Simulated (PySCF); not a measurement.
# Run report: C₈H₁₂, excited-state calculation

The run: excited-state calculation of C₈H₁₂. Method and program: TDDFT PBE0/6-31G, vertical, gas phase, core orbitals frozen in the response (PySCF 2.14.0).

The geometry comes from this level: GFN2-xTB. It belongs to a series of runs on one base structure; here: PBE0/6-31G; 1 states; level_shift 0.3.

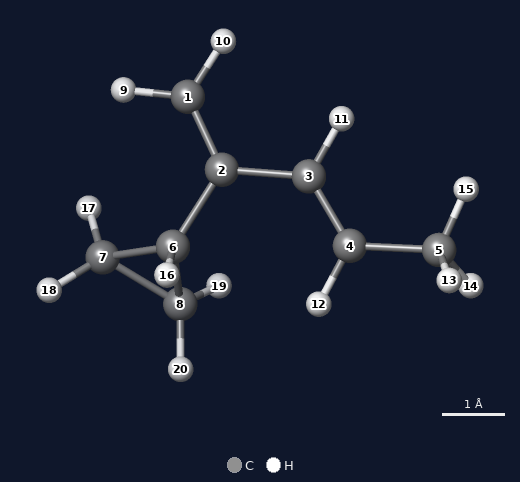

Figure 1. The structure as given in the input (ball-and-stick view, seen at a tilt; atoms are numbered from 1 in the order of the input).

Key numbers

```json
{"quantity": "outcome", "value": "converged"}
{"quantity": "total energy", "value": "−311.548000 hartree"}
{"quantity": "HOMO", "value": "−6.12 eV"}
{"quantity": "LUMO", "value": "−0.11 eV"}
{"quantity": "dipole moment", "value": "0.67 D"}
{"quantity": "mean polarisability", "value": "81.67 a.u."}
{"quantity": "lowest singlet excitation", "value": "6.00 eV"}
{"quantity": "hardware", "value": "1 CPU thread, shared host"}
{"quantity": "wall time", "value": "13 s"}
{"quantity": "peak memory", "value": "0.61 GiB"}
```

Remarks

Settings chosen away from the usual ones: PBE0/6-31G; 1 states; level_shift 0.3.

Input file
```
{"job": {"kind": "uv", "xc": "PBE0", "basis": "6-31G", "nstates": 1, "ntriplets": 5, "tda": false, "scf": {"level_shift": 0.3}}, "charge": 0, "multiplicity": 1}
C     -0.526741    -0.847655     2.117027
C     -0.252003    -0.522843     0.853416
C      1.127096    -0.433214     0.395411
C      1.520360    -0.086266    -0.827883
C      2.945205    -0.007185    -1.257338
C     -1.330365    -0.258001    -0.141755
C     -2.614349     0.403172     0.256734
C     -1.619352     1.151485    -0.575475
H     -1.536433    -0.936479     2.478283
H      0.255004    -1.040977     2.832232
H      1.875389    -0.672308     1.141486
H      0.792785     0.165988    -1.586702
H      3.123067    -0.676524    -2.099370
H      3.183762     1.003506    -1.589150
H      3.616988    -0.276743    -0.445951
H     -1.392153    -1.019242    -0.913118
H     -2.735736     0.708057     1.284444
H     -3.530625     0.072062    -0.208788
H     -1.061037     1.944873    -0.102016
H     -1.846012     1.338972    -1.614524
```

The first line tells a small driver script what to run in PySCF; the rest is the geometry in Å.

Launch command:
```bash
OMP_NUM_THREADS=1 python <driver script> task.json out
```

Log
```
final grid: 154128 points
cycle   1  E = -311.5206305021  dE =  1.130e+00  |g| = 2.736e-01  |ddm| = 4.010e+00
cycle   2  E = -311.5452325638  dE = -2.460e-02  |g| = 8.889e-02  |ddm| = 4.031e-01
cycle   3  E = -311.5475071095  dE = -2.275e-03  |g| = 3.934e-02  |ddm| = 1.439e-01
cycle   4  E = -311.5479518300  dE = -4.447e-04  |g| = 1.008e-02  |ddm| = 5.085e-02
cycle   5  E = -311.5479940707  dE = -4.224e-05  |g| = 2.290e-03  |ddm| = 1.781e-02
cycle   6  E = -311.5479984068  dE = -4.336e-06  |g| = 1.092e-03  |ddm| = 7.172e-03
cycle   7  E = -311.5479993819  dE = -9.751e-07  |g| = 5.648e-04  |ddm| = 2.916e-03
cycle   8  E = -311.5479996336  dE = -2.517e-07  |g| = 2.177e-04  |ddm| = 1.632e-03
cycle   9  E = -311.5479996916  dE = -5.800e-08  |g| = 1.242e-04  |ddm| = 7.463e-04
cycle  10  E = -311.5479997076  dE = -1.599e-08  |g| = 7.021e-05  |ddm| = 3.350e-04
cycle  11  E = -311.5479997122  dE = -4.594e-09  |g| = 3.611e-05  |ddm| = 1.640e-04
cycle  12  E = -311.5479997134  dE = -1.223e-09  |g| = 2.022e-05  |ddm| = 7.961e-05
cycle  13  E = -311.5479997137  dE = -3.374e-10  |g| = 1.191e-05  |ddm| = 4.006e-05
level shift removed, Fock matrix diagonalised once more
converged SCF energy = -311.5479997137

Static polarisability (au): isotropic 81.667, principal 49.423 80.390 115.187

Singlet excitations
state   eV       nm        f      main configurations
  1   6.0000    206.6   0.64258   H->L 0.97

Triplet excitations (Tamm-Dancoff, eV): 3.2410 5.1061 6.6366 6.7727 7.2009
```

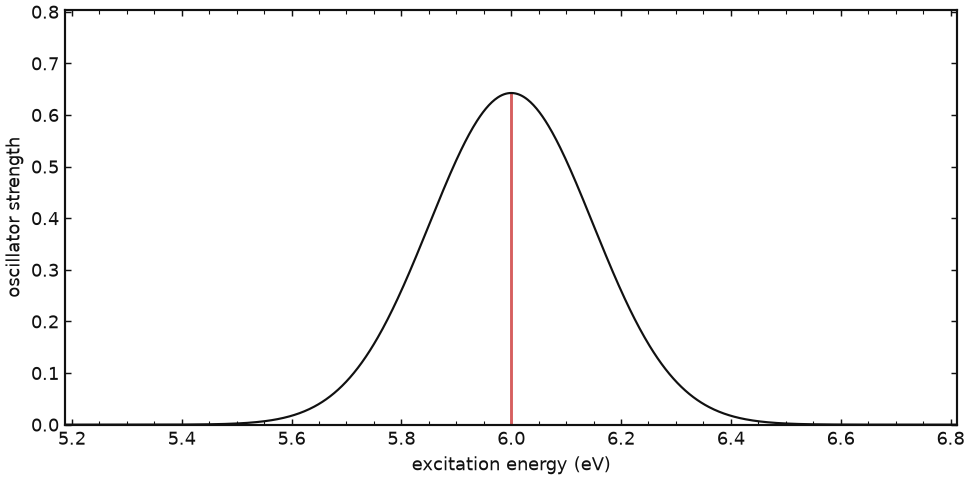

Figure 2. Computed excitations as sticks (degenerate states added up, dark ones marked on the axis), with a Gaussian envelope of 0.35 eV full width at half maximum, scaled to the tallest. Of the 1 states the lowest lies at 6.00 eV (f = 0.643); the strongest line is at 6.00 eV, or 207 nm (f = 0.643).

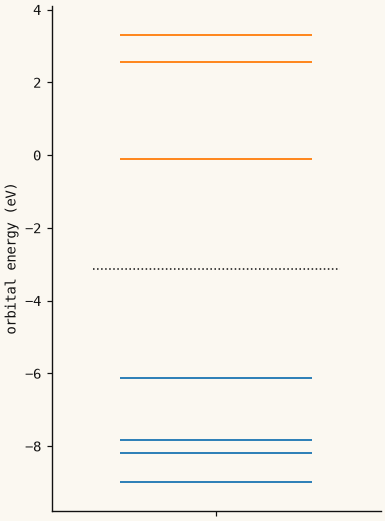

Figure 3. Orbital energies near the frontier; the dotted line parts filled from empty levels, and levels within 0.02 eV of each other stand side by side. Highest filled −6.12 eV, lowest empty −0.11 eV, 6.01 eV apart.

Hardware: one thread of Arm Neoverse V2. The machine was shared with other jobs.
